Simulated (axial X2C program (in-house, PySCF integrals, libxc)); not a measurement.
# BiC: bond curves with and without spin–orbit coupling

What are the state, bond length, wavenumber and bond energy of BiC, and what does spin–orbit coupling change?

Method: all-electron X2C, Bi dyall-cv3z, C dyall-v3z; program: an in-house X2C program for linear molecules on PySCF integrals.

All values are calculated.

## Step 1: Set-up

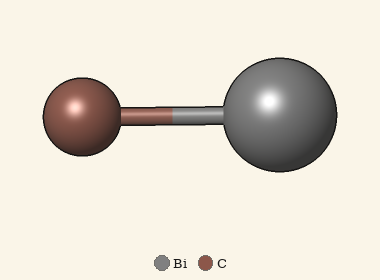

The two atoms at 2.080 Å (bismuth grey, carbon brown).

Contents of task.json:

```json
{
 "zs": [
  83,
  6
 ],
 "q": 0,
 "bas": [
  "dyall-cv3z",
  "dyall-v3z"
 ],
 "levels": [
  "PBE0",
  "HF",
  "B3LYP"
 ],
 "cc": true,
 "r0": 2.08,
 "thr": -1.0,
 "nmax": 90,
 "npts": 10,
 "nst": 2,
 "ntry": 6
}
```

Keys: zs atomic numbers; q charge; bas basis sets; levels methods (HF also brings MP2); cc coupled cluster on or off; r0 starting distance in Å; thr threshold in hartree for freezing inner shells (an s shell follows its p shell); nmax most natural virtual spinors; npts points asked for on the curve; nst determinants followed; ntry starts of the search.

The run is started by

```console
$ python so2c.py task.json out
```

Spin-free means the one-electron spin-free X2C Hamiltonian; two-component (2c) means X2C with spin–orbit coupling and atomic mean-field two-electron Coulomb and Gaunt terms. Basis: Bi dyall-cv3z contracted to [12s14p10d6f1g], C dyall-v3z contracted to [7s6p2d1f]; Gaussian nuclei, density fitting. Masses: Bi 208.980 u, C 12.000 u.

Notation: σ, π±, δ± give the projection m of an orbital's angular momentum (0, ±1, ±2), α and β its spin, Λ and M_S the sums; ω is the projection of a spinor's total angular momentum and Ω the sum. Logs are in hartree.

The results follow Hamiltonian by Hamiltonian and level by level.

## Step 2: Which state to follow

Determinants are compared with PBE0 at 2.080 Å.

Spin-free determinants:

```tsv
ΔE (eV)	state	open shells
0.00	M_S = 1/2, Λ = 0	beyond closed shells: σα
0.33	M_S = 1/2, Λ = 1	beyond closed shells: π+α, π+β, π-α
1.62	M_S = 3/2, Λ = 2	beyond closed shells: σα, 2 × π+α, π+β, π-α
1.62	M_S = 3/2, Λ = 0	beyond closed shells: σα, π+α, π+β, 2 × π-α
2.42	M_S = 1/2, Λ = 2	beyond closed shells: σα, 2 × π+α, π+β, π-β
2.52	M_S = 1/2, Λ = 2	beyond closed shells: σα, π+α, 2 × π+β, π-α
```

Two-component determinants:

| ΔE (eV) | state | open shells |
| --- | --- | --- |
| 0.00 | Ω = 3/2 | excess of +ω over −ω: ω = 3/2 |
| 0.10 | Ω = 1/2 | excess of +ω over −ω: ω = 1/2 |
| 1.20 | Ω = 1/2 | excess of +ω over −ω: 2 × ω = -1/2, ω = 3/2 |
| 1.77 | Ω = 5/2 | excess of +ω over −ω: ω = -1/2, 2 × ω = 3/2 |
| 1.82 | Ω = 7/2 | excess of +ω over −ω: ω = 1/2, 2 × ω = 3/2 |
| 1.91 | Ω = 5/2 | excess of +ω over −ω: 2 × ω = 1/2, ω = 3/2 |
| 2.00 | Ω = 1/2 | excess of +ω over −ω: ω = 1/2 |

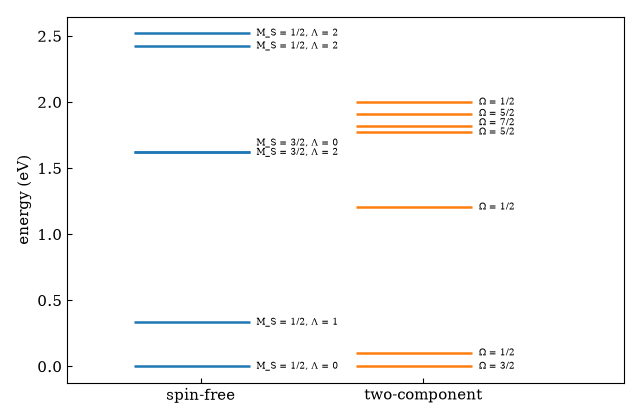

The determinants found, each set from its own lowest.

## Step 3: PBE0, spin-free

State followed: M_S = 1/2, Λ = 0 (beyond closed shells: σα). The scan is laid around 2.104 Å, a first estimate of the minimum, and this SCF restarts from the orbitals of the search.

The SCF at the reference distance of 2.104 Å:

```text
spin-free X2C-1e  PBE0
basis functions 197  fitting functions 1114  grid points 5079
iter        total energy     max residual
   1     -21572.937150196     2.31e+01
   2     -21573.326905147     2.50e-01
   3     -21573.327618203     1.76e-01
   4     -21573.327881649     7.98e-02
   5     -21573.327925144     4.58e-02
   6     -21573.327958430     4.73e-03
   7     -21573.327961130     8.33e-04
   8     -21573.327963250     2.44e-03
   9     -21573.327963328     4.41e-05
  10     -21573.327963361     1.20e-04
  11     -21573.327963362     1.98e-05
converged
one-electron -29738.22011832  Coulomb 8448.39245934  exact exchange -100.64804303  xc functional -308.10428181  nuclear repulsion 125.25202046
```

Along the bond, energies from the lowest point:

```
R (Å)  E (eV)  μ (D)  HOMO (eV)  LUMO (eV)  iterations
1.831  0.2453  -2.49      -6.88      -3.65          25
1.875  0.0979  -2.51      -6.78      -3.70          19
1.915  0.0278  -2.51      -6.70      -3.74          28
1.978  0.0000  -2.49      -6.60      -3.78          34
2.041  0.0481  -2.48      -6.53      -3.82          20
2.104  0.1476  -2.49      -6.49      -3.86          11
2.178  0.3066  -2.53      -6.46      -3.90          18
2.251  0.4950  -2.61      -6.45      -3.95          16
2.346  0.7600  -2.75      -6.46      -4.00          16
2.462  1.0958  -2.96      -6.50      -4.07          14
2.630  1.5709  -3.30      -6.57      -4.16          17
```

Dipoles are positive if C is the positive end.

Outer orbitals at the reference distance:

| symmetry | occupied | ε (eV) | atomic character |
| --- | --- | --- | --- |
| σα | yes | -29.93 | 98% Bi d |
| σβ | yes | -29.86 | 98% Bi d |
| δ+β | yes | -29.74 | 100% Bi d |
| δ-β | yes | -29.74 | 100% Bi d |
| π+β | yes | -29.71 | 100% Bi d |
| π-β | yes | -29.71 | 100% Bi d |
| π+α | yes | -29.67 | 100% Bi d |
| π-α | yes | -29.67 | 100% Bi d |
| δ-α | yes | -29.54 | 100% Bi d |
| δ+α | yes | -29.54 | 100% Bi d |
| σα | yes | -18.39 | 49% C s, 36% Bi s, 5% Bi p |
| σβ | yes | -17.61 | 65% Bi s, 21% C s, 10% C p |
| σα | yes | -14.05 | 43% Bi s, 29% C s, 14% C p |
| σβ | yes | -12.13 | 47% C s, 26% Bi p, 18% Bi s |
| σα | yes | -8.20 | 59% C p, 30% Bi p, 7% Bi s |
| π+α | yes | -7.29 | 75% C p, 21% Bi p, 2% Bi d |
| π-α | yes | -7.29 | 75% C p, 21% Bi p, 2% Bi d |
| π+β | yes | -6.49 | 80% Bi p, 18% C p |
| π-β | yes | -6.49 | 80% Bi p, 18% C p |
| σβ | no | -3.86 | 49% C p, 31% Bi p, 13% C s |
| π+α | no | -2.55 | 74% Bi p, 19% C p, 4% Bi d |
| π-α | no | -2.55 | 74% Bi p, 19% C p, 4% Bi d |
| π+β | no | -1.39 | 71% C p, 16% Bi p, 11% Bi d |

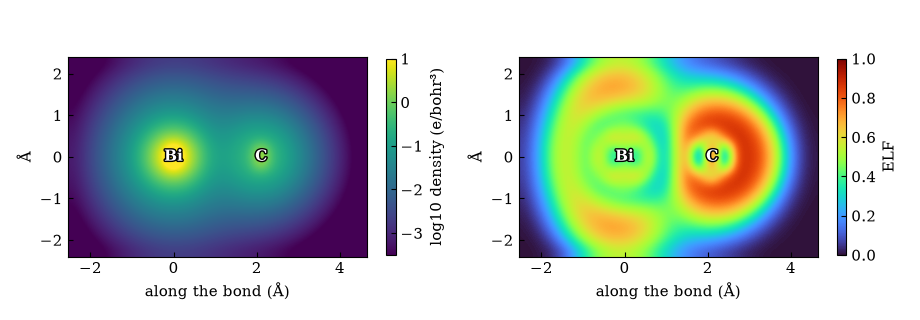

PBE0 fields in a plane through the axis, from a grid of 0.3 Å; Bi lies at z = 0 and C at z = 2.104 Å; the ELF is damped to zero where the density is low.

Re = 1.966 Å, ωe = 697 cm⁻¹, ωexe = 4.91 cm⁻¹, Be = 0.3845 cm⁻¹, De = 2.90 eV, μ = -2.50 D. ⟨S²⟩ = 1.16 against 0.75 for a pure state, so this determinant mixes spins.

## Step 4: HF, spin-free

Output at 2.104 Å:

```text
spin-free X2C-1e  HF
basis functions 197  fitting functions 1114  grid points 5079
iter        total energy     max residual
   1     -21567.167810644     6.47e-01
   2     -21567.216315658     2.08e-02
   3     -21567.227489965     1.07e-01
   4     -21567.232081725     7.13e-02
   5     -21567.233598323     1.25e-02
   6     -21567.234000498     1.34e-02
   7     -21567.234086690     7.29e-03
   8     -21567.234124341     8.36e-04
   9     -21567.234127469     9.08e-04
  10     -21567.234128259     2.03e-04
  11     -21567.234128365     6.39e-05
  12     -21567.234128387     6.31e-05
  13     -21567.234128391     9.31e-06
  14     -21567.234128391     6.99e-06
  15     -21567.234128391     3.55e-06
  16     -21567.234128391     3.91e-07
converged
one-electron -29738.62113890  Coulomb 8449.00123086  exact exchange -402.86624081  xc functional 0.00000000  nuclear repulsion 125.25202046
```

Re = 2.097 Å, ωe = 597 cm⁻¹, ωexe = 3.17 cm⁻¹, Be = 0.3379 cm⁻¹, De = 1.05 eV, μ = -1.98 D. ⟨S²⟩ = 2.37 against 0.75 for a pure state, so this determinant mixes spins.

## Step 5: B3LYP, spin-free

The SCF at the reference distance of 2.104 Å:

```text
spin-free X2C-1e  B3LYP
basis functions 197  fitting functions 1114  grid points 5079
iter        total energy     max residual
   1     -21573.906029542     1.98e-01
   2     -21573.907846961     9.44e-03
   3     -21573.908354013     5.12e-02
   4     -21573.908662883     2.38e-02
   5     -21573.908831882     1.59e-02
   6     -21573.908871145     5.90e-03
   7     -21573.908873518     9.09e-04
   8     -21573.908873753     6.67e-04
   9     -21573.908873806     8.35e-05
  10     -21573.908873811     6.12e-05
  11     -21573.908873811     8.56e-06
converged
one-electron -29737.62995363  Coulomb 8447.76705137  exact exchange -80.50506992  xc functional -328.79292208  nuclear repulsion 125.25202046
```

Re = 1.968 Å, ωe = 729 cm⁻¹, ωexe = 7.21 cm⁻¹, Be = 0.3837 cm⁻¹, De = 2.98 eV, μ = -2.63 D. ⟨S²⟩ = 0.93 against 0.75 for a pure state, so this determinant mixes spins.

## Step 6: MP2 and beyond, spin-free

Correlated methods: 9 electrons correlated (frozen shells, counted by type: Bi 5 s, 4 p, 3 d, 1 f; C 1 s), 223 virtual spinors in MP2, 90 natural virtuals in coupled cluster.

Output of the correlated part at 2.104 Å:

```text
correlated 9  virtual 223  natural virtual 90  E(MP2) -0.154274272  MP2 remainder -0.004905439
iter   CCSD correlation   residual
   1     -0.165891440   1.19e-01
   2     -0.173704764   7.05e-02
   3     -0.178285336   5.03e-02
   4     -0.182767852   3.71e-02
   5     -0.184795540   1.98e-02
   6     -0.185238696   9.80e-03
   7     -0.185379215   5.39e-03
   8     -0.185369901   2.95e-03
   9     -0.185428524   1.64e-03
  10     -0.185436918   6.50e-04
  11     -0.185446695   2.54e-04
  12     -0.185446653   1.06e-04
  13     -0.185449492   6.02e-05
  14     -0.185452659   3.42e-05
  15     -0.185455012   1.80e-05
  16     -0.185455720   6.63e-06
  17     -0.185455905   2.96e-06
  18     -0.185456055   1.77e-06
  19     -0.185456058   9.70e-07
(T) -0.011489498  T1 0.1055  D1 0.1579  max T2 0.097
```

T1 in the output is the amplitude norm over the root of the electron number; divide by √2 for the Lee–Taylor value.

MP2: No constants are quoted: the reference is strongly spin-contaminated.

CCSD: Re = 1.989 Å, ωe = 696 cm⁻¹, ωexe = 5.92 cm⁻¹, Be = 0.3756 cm⁻¹, De = 2.23 eV. T1 at Re = 0.087 (Lee–Taylor, the printed value over √2).

CCSD(T): Re = 1.977 Å, ωe = 730 cm⁻¹, ωexe = 6.4 cm⁻¹, Be = 0.3799 cm⁻¹, De = 2.47 eV. T1 at Re = 0.088 (Lee–Taylor, the printed value over √2).

## Step 7: A higher determinant, spin-free

State: M_S = 1/2, Λ = 1 (beyond closed shells: π+α, π+β, π-α).

Output at the reference distance:

```text
spin-free X2C-1e  PBE0
basis functions 197  fitting functions 1114  grid points 5079
iter        total energy     max residual
   1     -21572.911117949     2.31e+01
   2     -21573.315420452     2.67e-01
   3     -21573.316203846     1.86e-01
   4     -21573.316543411     7.09e-02
   5     -21573.316578677     4.66e-02
   6     -21573.316613622     1.35e-03
   7     -21573.316614234     1.28e-03
   8     -21573.316614884     8.52e-04
   9     -21573.316616152     9.92e-04
  10     -21573.316616204     3.78e-05
  11     -21573.316616209     1.30e-05
converged
one-electron -29738.03228115  Coulomb 8448.17160732  exact exchange -100.62862390  xc functional -308.07933893  nuclear repulsion 125.25202046
```

```
R (Å)  E above the lowest PBE0 point (eV)
1.831                               1.162
1.875                               0.864
1.915                               0.678
1.978                               0.496
2.041                               0.431
2.104                               0.456
2.178                               0.569
2.251                               0.742
2.346                               1.020
```

Re = 2.052 Å, ωe = 715 cm⁻¹, ωexe = 4.09 cm⁻¹, Be = 0.3527 cm⁻¹, μ = -3.17 D. Te = 0.43 eV.

## Step 8: The spin-free curves together

Energy (eV) of the followed determinant, spin-free, from each level's lowest point:

```
R (Å)   PBE0     HF  MP2 (spin-contaminated)   CCSD  CCSD(T)  B3LYP
1.831  0.245  0.804                    0.482  0.342    0.318  0.275
1.875  0.098  0.515                    0.276  0.159    0.140  0.113
1.915  0.028  0.328                    0.151  0.063    0.050  0.034
1.978  0.000  0.126                    0.034  0.000    0.000  0.000
2.041  0.048  0.025                    0.000  0.024    0.040  0.050
2.104  0.148  0.000                    0.028  0.107    0.140  0.155
2.178  0.307  0.043                    0.117  0.250    0.301  0.320
2.251  0.495  0.141                    0.252    n/a      n/a  0.512
2.346  0.760  0.322                    0.467    n/a      n/a  0.776
2.462  1.096  0.586                    0.770    n/a      n/a  1.105
2.630  1.571  0.983                    1.248    n/a      n/a  1.561
```

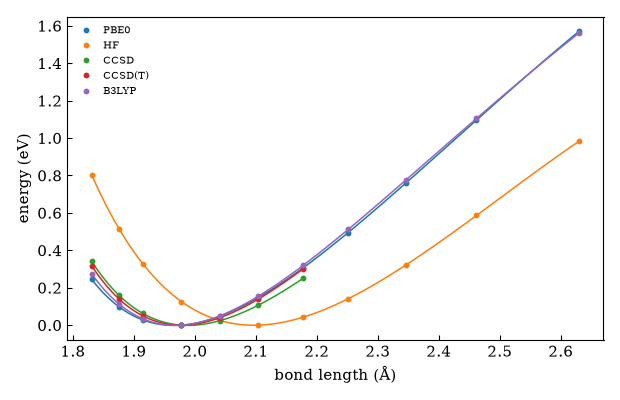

Curves of the followed state, spin-free, each from its own lowest point. Left out: MP2.

(Part 1 of 2 ends here.)

Timing: 13 timed runs behind this (inputs of 2 atoms) needed 7.4 to 48 s of wall time each (median 18 s), on one thread of Arm Neoverse V1. The hosts were shared, so the times are rough.
